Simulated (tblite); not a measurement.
Geometry relaxation, with input and output: C₆H₁₃NSi

System: C₆H₁₃NSi, SMILES C=C1CN[Si@@H]1CCC.
Method: GFN2-xTB geometry optimisation, gas phase (tblite 0.8.0).

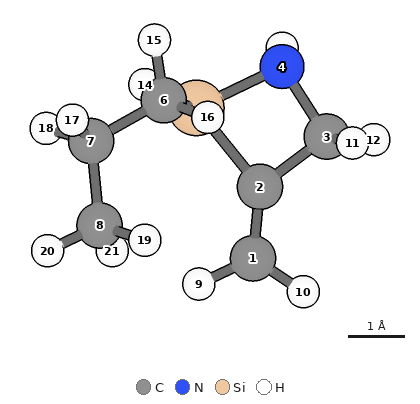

Figure 1. The input geometry (ball-and-stick view, seen at a tilt; atoms are numbered from 1 in the order of the input).

### Key numbers

```json
{"quantity": "outcome", "value": "converged"}
{"quantity": "total energy", "value": "−655.3587 eV"}
{"quantity": "hardware", "value": "1 CPU thread, shared host"}
{"quantity": "wall time", "value": "1.2 s"}
{"quantity": "peak memory", "value": "0.18 GiB"}
```

### Input
```
{"job": {"xc": "GFN2-xTB", "basis": "xTB", "kind": "relax"}, "charge": 0, "multiplicity": 1}
C     -1.482800    -2.047400     0.383300
C     -1.514000    -0.705200     0.313800
C     -2.495800     0.291100    -0.281100
N     -1.972900     1.422000     0.534200
Si    -0.455000     0.700300     0.888400
C      0.876800     1.257800    -0.264400
C      2.257400     0.593800    -0.141500
C      2.304600    -0.827000    -0.677300
H     -0.675800    -2.577400     0.874900
H     -2.300800    -2.624300    -0.052200
H     -2.412300     0.460200    -1.368900
H     -3.571200     0.088800    -0.093500
H     -2.470100     1.483700     1.440000
H     -0.196700     0.782100     2.331900
H      1.025700     2.340500    -0.084700
H      0.537800     1.175400    -1.288700
H      2.981000     1.191800    -0.703300
H      2.596700     0.587900     0.904500
H      1.949600    -0.863900    -1.712800
H      3.330200    -1.209700    -0.651300
H      1.678700    -1.503600    -0.081000
```

The first line tells a small driver script what to run in tblite; the rest is the geometry in Å.

Launched with:
```bash
OMP_NUM_THREADS=1 python <driver script> task.json out
```

### Log
```
step      E/eV     max force
  0    -654.59230    2.712
  1    -654.75201    1.938
  2    -654.81941    0.737
  3    -654.86213    0.665
  4    -654.91179    0.579
  5    -654.93409    0.499
  6    -654.96520    0.416
  7    -654.98840    0.356
  8    -655.01053    0.302
  9    -655.02652    0.309
 10    -655.03923    0.331
 11    -655.05027    0.284
 12    -655.06247    0.317
 13    -655.07604    0.343
 14    -655.08860    0.338
 15    -655.09899    0.297
 16    -655.10863    0.327
 17    -655.11809    0.379
 18    -655.11119    1.239
 19    -655.13506    0.301
 20    -655.14320    0.235
 21    -655.16051    0.859
 22    -655.17180    0.215
 23    -655.18142    0.212
 24    -655.19440    0.792
 25    -655.20723    0.296
 26    -655.21374    0.247
 27    -655.22747    0.564
 28    -655.23880    0.205
 29    -655.24966    0.198
 30    -655.25896    0.193
 31    -655.26527    0.168
 32    -655.26961    0.115
 33    -655.27244    0.124
 34    -655.27461    0.137
 35    -655.27762    0.154
 36    -655.28212    0.190
 37    -655.28801    0.215
 38    -655.29439    0.181
 39    -655.30000    0.166
 40    -655.30403    0.132
 41    -655.30682    0.106
 42    -655.30892    0.093
 43    -655.31057    0.090
 44    -655.31190    0.085
 45    -655.31315    0.089
 46    -655.31453    0.107
 47    -655.31663    0.133
 48    -655.31902    0.133
 49    -655.32195    0.098
 50    -655.32440    0.106
 51    -655.32630    0.118
 52    -655.32791    0.107
 53    -655.32954    0.088
 54    -655.33111    0.087
 55    -655.33251    0.075
 56    -655.33386    0.096
 57    -655.33526    0.105
 58    -655.33675    0.102
 59    -655.33830    0.078
 60    -655.33964    0.084
 61    -655.34038    0.071
 62    -655.34115    0.067
 63    -655.34175    0.066
 64    -655.34236    0.054
 65    -655.34289    0.051
 66    -655.34327    0.050
 67    -655.34354    0.072
 68    -655.34379    0.067
 69    -655.34409    0.066
 70    -655.34438    0.036
 71    -655.34460    0.034
 72    -655.34480    0.041
 73    -655.34507    0.047
 74    -655.34542    0.041
 75    -655.34572    0.030
 76    -655.34591    0.031
 77    -655.34604    0.027
 78    -655.34619    0.028
 79    -655.34635    0.027
 80    -655.34650    0.027
 81    -655.34665    0.026
 82    -655.34682    0.035
 83    -655.34702    0.042
 84    -655.34718    0.034
 85    -655.34730    0.026
 86    -655.34741    0.032
 87    -655.34758    0.039
 88    -655.34784    0.046
 89    -655.34814    0.040
 90    -655.34836    0.023
 91    -655.34850    0.027
 92    -655.34865    0.034
 93    -655.34883    0.033
 94    -655.34903    0.029
 95    -655.34920    0.030
 96    -655.34934    0.028
 97    -655.34948    0.032
 98    -655.34962    0.033
 99    -655.34976    0.025
100    -655.34990    0.027
101    -655.35007    0.036
102    -655.35029    0.046
103    -655.35051    0.047
104    -655.35068    0.028
105    -655.35080    0.026
106    -655.35090    0.028
107    -655.35103    0.034
108    -655.35116    0.037
109    -655.35129    0.028
110    -655.35141    0.026
111    -655.35158    0.035
112    -655.35178    0.038
113    -655.35197    0.040
114    -655.35212    0.029
115    -655.35223    0.031
116    -655.35233    0.027
117    -655.35245    0.031
118    -655.35257    0.034
119    -655.35269    0.039
120    -655.35284    0.036
121    -655.35301    0.035
122    -655.35316    0.026
123    -655.35329    0.035
124    -655.35343    0.039
125    -655.35359    0.042
126    -655.35380    0.041
127    -655.35401    0.029
128    -655.35422    0.042
129    -655.35446    0.051
130    -655.35480    0.066
131    -655.35518    0.074
132    -655.35552    0.056
133    -655.35576    0.030
134    -655.35597    0.027
135    -655.35623    0.039
136    -655.35650    0.041
137    -655.35669    0.043
138    -655.35684    0.031
139    -655.35701    0.038
140    -655.35726    0.034
141    -655.35746    0.037
142    -655.35762    0.037
143    -655.35774    0.028
144    -655.35784    0.026
145    -655.35790    0.013
146    -655.35792    0.009
147    -655.35794    0.008
148    -655.35796    0.009
149    -655.35798    0.011
150    -655.35801    0.010
151    -655.35803    0.008
152    -655.35804    0.010
153    -655.35806    0.011
154    -655.35807    0.010
155    -655.35808    0.008
156    -655.35809    0.009
157    -655.35811    0.009
158    -655.35812    0.010
159    -655.35813    0.009
160    -655.35814    0.008
161    -655.35815    0.010
162    -655.35817    0.009
163    -655.35818    0.010
164    -655.35819    0.009
165    -655.35821    0.011
166    -655.35823    0.012
167    -655.35825    0.011
168    -655.35828    0.015
169    -655.35830    0.013
170    -655.35832    0.014
171    -655.35834    0.015
172    -655.35837    0.013
173    -655.35840    0.014
174    -655.35842    0.014
175    -655.35844    0.012
176    -655.35847    0.012
177    -655.35850    0.012
178    -655.35853    0.008
179    -655.35854    0.009
180    -655.35856    0.008
181    -655.35858    0.010
182    -655.35860    0.009
183    -655.35861    0.007
184    -655.35861    0.007
185    -655.35862    0.007
186    -655.35863    0.007
187    -655.35863    0.009
188    -655.35864    0.007
189    -655.35865    0.005
190    -655.35865    0.005
191    -655.35865    0.005
192    -655.35866    0.005
193    -655.35866    0.004
194    -655.35866    0.004
195    -655.35867    0.003
196    -655.35867    0.003
```

### Trajectory as extended XYZ (Å, eV, eV/Å), 5 of the 12 frames kept, from step=0 to step=196
```
21
Properties=species:S:1:pos:R:3:forces:R:3 step=0 energy=-654.59230
C    -1.4828   -2.0474    0.3833   -0.6700   1.2060  -0.3750
C    -1.5140   -0.7052    0.3138    0.2280  -2.4780  -1.0780
C    -2.4958    0.2911   -0.2811   -0.4460  -0.5450   0.9630
N    -1.9729    1.4220    0.5342   -1.8720   1.4360   0.1790
Si   -0.4550    0.7003    0.8884    0.9430  -0.6410   1.3470
C     0.8768    1.2578   -0.2644    1.2040   0.8580  -0.1940
C     2.2574    0.5938   -0.1415    0.0310   0.0650   0.1750
C     2.3046   -0.8270   -0.6773   -0.1560  -0.3950  -0.0410
H    -0.6758   -2.5774    0.8749   -0.2880   0.1460  -0.1020
H    -2.3008   -2.6243   -0.0522    0.3460  -0.0300   0.2420
H    -2.4123    0.4602   -1.3689    0.3620   0.0830   0.5500
H    -3.5712    0.0888   -0.0935    0.5290   0.0140   0.0640
H    -2.4701    1.4837    1.4400   -0.1340   0.2690  -1.1460
H    -0.1967    0.7821    2.3319    0.2770  -0.0370  -0.0430
H     1.0257    2.3405   -0.0847   -0.0630  -0.3520  -0.0930
H     0.5378    1.1754   -1.2887   -0.0550  -0.0560  -0.3030
H     2.9810    1.1918   -0.7033   -0.0220   0.0180  -0.0130
H     2.5967    0.5879    0.9045   -0.2080   0.0690  -0.1770
H     1.9496   -0.8639   -1.7128    0.0830   0.0170   0.2210
H     3.3302   -1.2097   -0.6513   -0.2030   0.0880  -0.0210
H     1.6787   -1.5036   -0.0810    0.1140   0.2660  -0.1560
21
Properties=species:S:1:pos:R:3:forces:R:3 step=53 energy=-655.32954
C    -1.4718   -2.1181    0.1517   -0.0010  -0.0050  -0.0250
C    -1.5101   -0.8044    0.2424    0.0110  -0.0340   0.0340
C    -2.6794    0.1215    0.0347    0.0280  -0.0300   0.0070
N    -1.9437    1.3392    0.3312    0.0440  -0.0420  -0.0630
Si   -0.4276    0.6546    0.7862   -0.0040   0.0300  -0.0290
C     1.0171    1.3858   -0.2124   -0.0170  -0.0400  -0.0130
C     2.3383    0.6299   -0.0903   -0.0320   0.0220   0.0080
C     2.2625   -0.8082   -0.5878    0.0030   0.0470   0.0300
H    -0.5744   -2.6768    0.3625   -0.0080  -0.0050  -0.0340
H    -2.3359   -2.6975   -0.1423    0.0220  -0.0150   0.0130
H    -3.0794    0.1088   -0.9844   -0.0160   0.0210  -0.0330
H    -3.5031   -0.0808    0.7295    0.0120   0.0360   0.0320
H    -2.4153    2.2209    0.4100   -0.0460   0.0560   0.0450
H    -0.1007    0.5883    2.2220    0.0420   0.0200   0.0130
H     1.1763    2.4117    0.1319   -0.0210  -0.0670  -0.0350
H     0.7321    1.4529   -1.2645    0.0450  -0.0180   0.0090
H     3.1076    1.1503   -0.6707   -0.0270   0.0390   0.0650
H     2.6511    0.6356    0.9571    0.0200  -0.0200  -0.0330
H     1.9334   -0.8369   -1.6256   -0.0030  -0.0010   0.0620
H     3.2468   -1.2697   -0.5235   -0.0400  -0.0350  -0.0270
H     1.5672   -1.3901    0.0127   -0.0130   0.0420  -0.0230
21
Properties=species:S:1:pos:R:3:forces:R:3 step=106 energy=-655.35090
C    -1.4386   -2.0915    0.0258   -0.0050   0.0010  -0.0070
C    -1.5128   -0.7907    0.2222    0.0190  -0.0120   0.0100
C    -2.7055    0.1235    0.1281    0.0060  -0.0080  -0.0010
N    -1.9535    1.3588    0.2988   -0.0090   0.0060   0.0000
Si   -0.4261    0.6778    0.7288    0.0030  -0.0160  -0.0230
C     1.0127    1.3622   -0.3001   -0.0050  -0.0010   0.0010
C     2.3283    0.6317   -0.0541   -0.0060   0.0150   0.0080
C     2.2675   -0.8165   -0.5171    0.0040   0.0130   0.0030
H    -0.5107   -2.6293    0.1356   -0.0120  -0.0030  -0.0130
H    -2.2964   -2.6855   -0.2551   -0.0120   0.0040   0.0070
H    -3.2326    0.0869   -0.8309   -0.0070   0.0050   0.0000
H    -3.4282   -0.0603    0.9319   -0.0070   0.0000  -0.0040
H    -2.4405    2.2171    0.4934    0.0190  -0.0080   0.0070
H    -0.0402    0.6182    2.1521   -0.0020   0.0150   0.0050
H     1.1391    2.4163   -0.0472    0.0140  -0.0090  -0.0050
H     0.7783    1.3239   -1.3646   -0.0100   0.0000   0.0060
H     3.1363    1.1441   -0.5847   -0.0050  -0.0020  -0.0020
H     2.5664    0.6622    1.0114    0.0030   0.0030   0.0040
H     2.0287   -0.8636   -1.5773   -0.0040  -0.0090  -0.0010
H     3.2214   -1.3145   -0.3566    0.0050   0.0030   0.0020
H     1.4974   -1.3537    0.0301    0.0090   0.0010   0.0040
21
Properties=species:S:1:pos:R:3:forces:R:3 step=142 energy=-655.35762
C    -1.5384   -2.0861   -0.1222    0.0030   0.0140  -0.0020
C    -1.5615   -0.8007    0.1671   -0.0020  -0.0050   0.0370
C    -2.7346    0.1434    0.2006   -0.0020   0.0170  -0.0130
N    -1.9417    1.3525    0.3704    0.0070   0.0090   0.0080
Si   -0.4122    0.6166    0.6841    0.0110  -0.0150  -0.0080
C     0.9863    1.3117   -0.3904    0.0080  -0.0070   0.0010
C     2.3407    0.6875   -0.0762    0.0040  -0.0030   0.0000
C     2.3678   -0.8030   -0.3816    0.0010  -0.0010   0.0030
H    -0.6237   -2.6560   -0.1107    0.0040   0.0090  -0.0080
H    -2.4328   -2.6326   -0.3862    0.0020  -0.0020   0.0070
H    -3.3284    0.1639   -0.7184   -0.0170  -0.0010  -0.0180
H    -3.4055   -0.0577    1.0446    0.0140  -0.0150  -0.0050
H    -2.3898    2.2131    0.6345   -0.0020  -0.0050   0.0050
H     0.0422    0.5012    2.0841   -0.0130  -0.0010   0.0000
H     1.0475    2.3883   -0.2239   -0.0030  -0.0060  -0.0040
H     0.7637    1.1727   -1.4490    0.0020   0.0000   0.0040
H     3.1195    1.1872   -0.6599   -0.0040   0.0000  -0.0020
H     2.5738    0.8421    0.9799    0.0010   0.0090  -0.0080
H     2.1308   -0.9827   -1.4279   -0.0160   0.0110   0.0000
H     3.3521   -1.2198   -0.1779    0.0020  -0.0030   0.0090
H     1.6352   -1.3246    0.2296    0.0010  -0.0060  -0.0040
21
Properties=species:S:1:pos:R:3:forces:R:3 step=196 energy=-655.35867
C    -1.5158   -2.0725   -0.1522    0.0000   0.0000   0.0010
C    -1.5521   -0.7936    0.1625   -0.0010   0.0000  -0.0010
C    -2.7297    0.1447    0.2004    0.0000  -0.0020   0.0000
N    -1.9429    1.3551    0.3903   -0.0010   0.0000   0.0000
Si   -0.4098    0.6216    0.6950    0.0000  -0.0010  -0.0010
C     0.9819    1.3087   -0.3933   -0.0010   0.0020  -0.0010
C     2.3390    0.6860   -0.0885   -0.0010   0.0020   0.0010
C     2.3501   -0.8126   -0.3523    0.0000   0.0020   0.0000
H    -0.5943   -2.6314   -0.1486   -0.0010   0.0000   0.0010
H    -2.4032   -2.6243   -0.4284    0.0010   0.0010   0.0000
H    -3.3196    0.1732   -0.7217    0.0000   0.0010   0.0000
H    -3.4030   -0.0724    1.0382    0.0010  -0.0010   0.0000
H    -2.3966    2.2090    0.6662    0.0020  -0.0020   0.0010
H     0.0418    0.5050    2.0950   -0.0010   0.0000   0.0000
H     1.0450    2.3868   -0.2392    0.0010   0.0000   0.0000
H     0.7481    1.1586   -1.4480    0.0010   0.0020   0.0000
H     3.1071    1.1643   -0.7034   -0.0010  -0.0020  -0.0010
H     2.5953    0.8713    0.9570    0.0020   0.0000   0.0000
H     2.0631   -1.0171   -1.3814    0.0010  -0.0010   0.0000
H     3.3417   -1.2270   -0.1818    0.0000  -0.0010   0.0000
H     1.6451   -1.3165    0.3045   -0.0010   0.0010   0.0000
```

Hardware: one thread of Arm Neoverse V2. The machine was shared with other jobs.
